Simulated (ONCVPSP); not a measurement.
# Ac: pseudopotential generation

Actinium (Ac, Z = 89), core [Rn], reference valence 6d1 7s1.5 (an ion of charge +0.5), valence charge 3. Level asked for: ONCV potential, LDA (Perdew-Wang 92), scalar-relativistic, made with ONCVPSP 4.0.1.

### Input
```
# ATOM AND REFERENCE CONFIGURATION
# atsym  z   nc   nv     iexc    psfile
  Ac 89.00   15    2  -001012      upf
#
#   n    l    f
    1    0    2.00
    2    0    2.00
    2    1    6.00
    3    0    2.00
    3    1    6.00
    3    2   10.00
    4    0    2.00
    4    1    6.00
    4    2   10.00
    4    3   14.00
    5    0    2.00
    5    1    6.00
    5    2   10.00
    6    0    2.00
    6    1    6.00
    6    2    1.00
    7    0    1.50
#
# PSEUDOPOTENTIAL AND OPTIMIZATION
# lmax
    3
#
#   l,   rc,      ep,       ncon, nbas, qcut
    0    2.95    0.00    4    8    2.70
    1    4.10    0.35    4    7    1.80
    2    4.00    0.00    4    9    3.80
    3    4.05    0.04    5    8    3.00
#
# LOCAL POTENTIAL
# lloc, lpopt,  rc(5),   dvloc0
    4    5    2.30    0.00
#
# VANDERBILT-KLEINMAN-BYLANDER PROJECTORs
# l, nproj, debl
    0    2    0.40
    1    2    2.50
    2    2    3.80
    3    2    2.60
#
# MODEL CORE CHARGE
# icmod, fcfact, rcfact
    3    2.50    1.75
#
# LOG DERIVATIVE ANALYSIS
# epsh1, epsh2, depsh
   -2.00    5.00    0.02
#
# OUTPUT GRID
# rlmax, drl
    6.00    0.01
#
# TEST CONFIGURATIONS
# ncnf
    4
# nvcnf
#   n    l    f
    2
    6    2    1.00
    7    0    2.00
#
    2
    6    2    1.00
    7    0    1.00
#
    2
    6    2    1.00
    7    0    0.00
#
    2
    6    2    1.50
    7    0    1.50
#
```

Run as:
```bash
oncvpsp.x < Ac.dat > Ac.out
```

### Output (extracts)
```
ONCVPSP  (Optimized Norm-Conservinng Vanderbilt PSeudopotential)
scalar-relativistic version 4.0.1

#   n    l    f        energy (Ha)
    1    0    2.00    -3.9338988E+03
    2    0    2.00    -7.2635649E+02
    2    1    6.00    -6.0992427E+02
    3    0    2.00    -1.8119407E+02
    3    1    6.00    -1.4860765E+02
    3    2   10.00    -1.1891910E+02
    4    0    2.00    -4.5066904E+01
    4    1    6.00    -3.4411818E+01
    4    2   10.00    -2.3218339E+01
    4    3   14.00    -1.1166908E+01
    5    0    2.00    -9.7636406E+00
    5    1    6.00    -6.5382514E+00
    5    2   10.00    -3.0497348E+00
    6    0    2.00    -1.6031438E+00
    6    1    6.00    -8.4629344E-01
    6    2    1.00    -1.8021302E-01
    7    0    1.50    -2.3632684E-01

Reference configufation results
  iterations    22
  all-electron total energy (Ha)   -2.56907152D+04

Begin loop to  construct optimized pseudo wave functions
and semi-local pseudopoentials for all angular momenta

   Wellstate for l =  0  n =  8
     eigenvalue =   0.1637
     asymptotic potential =   0.6637
     half-point radius =  8.1011

Calculating optimized projector #   1

 for l=   0

    Fraction of norm inside rc  0.170841
    Optimizing pswf for qcut=   2.69 a_B^-1,  ecut=   3.63 Ha

optimize: ERROR ps0norm > uunorm, code will stop
```

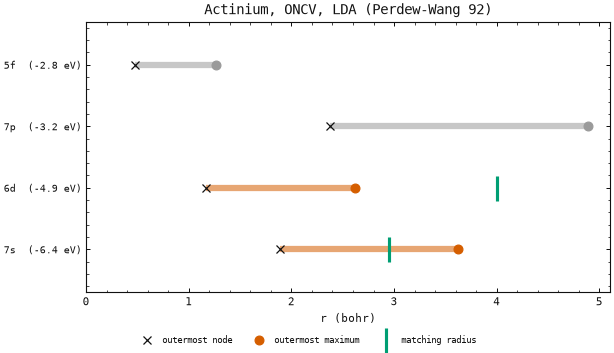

Figure 1. Outer shells of the all-electron reference atom: each bar runs from the outermost node (or the nucleus) to the outermost maximum of u(r); the tick is the radius chosen for the pseudo-wave. Shells without a tick have no pseudo-wave of their own. Levels, nodes and maxima are from ld1.x, scalar-relativistic.

- Radii against the shells: 7s: 2.95 bohr, between node and maximum; 6d: 4.00 bohr, outside the maximum.

### Outcome

| quantity | value |
| --- | --- |
| outcome | ended with an error |
| hardware | 1 CPU thread, shared host |
| wall time | 0.62 s |

### What went wrong

The generator stopped with the message “optimize: ERROR ps0norm > uunorm, code will stop”. In words: the continuity conditions at rc already need more norm inside rc than the all-electron wave has, so norm conservation cannot be met. It was at work on the s channel when it stopped.
